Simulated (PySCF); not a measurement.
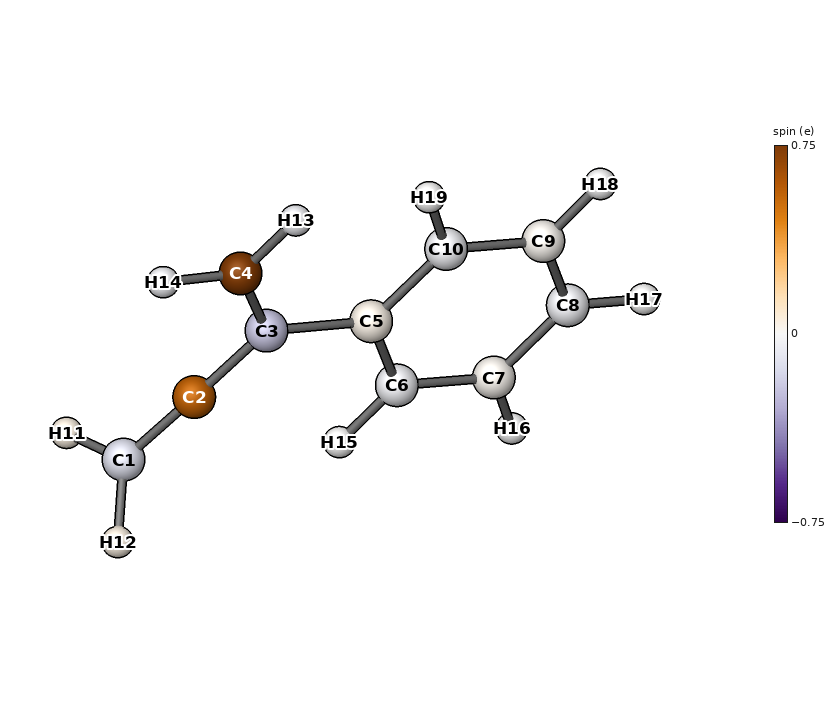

Atoms are coloured by their Mulliken spin populations. State: neutral, doublet. The computed structure is the end point of a PBE0-D3(BJ)/def2-SVP optimisation. No frequency run is at hand to confirm it as a minimum. Properties computed with UKS B3LYP, IGLO-III on C, pcH-1 on H, non-relativistic (PySCF 2.14.0).

Give the Mulliken spin populations atom by atom.

| atom | value (e) |
| --- | --- |
| C1 | −0.11 |
| C2 | 0.56 |
| C3 | −0.21 |
| C4 | 0.74 |
| C5 | 0.04 |
| C6 | −0.03 |
| C7 | 0.02 |
| C8 | −0.03 |
| C9 | 0.02 |
| C10 | −0.03 |
| H11 | 0.05 |
| H12 | 0.05 |
| H13 | −0.04 |
| H14 | −0.03 |
| H15 | 0.00 |
| H16 | 0.00 |
| H17 | 0.00 |
| H18 | 0.00 |
| H19 | 0.00 |

Mulliken values depend strongly on the basis set.

Timing: the PySCF run behind this (19 atoms in its input) took 3.2 min of wall time on one thread (processor not recorded).
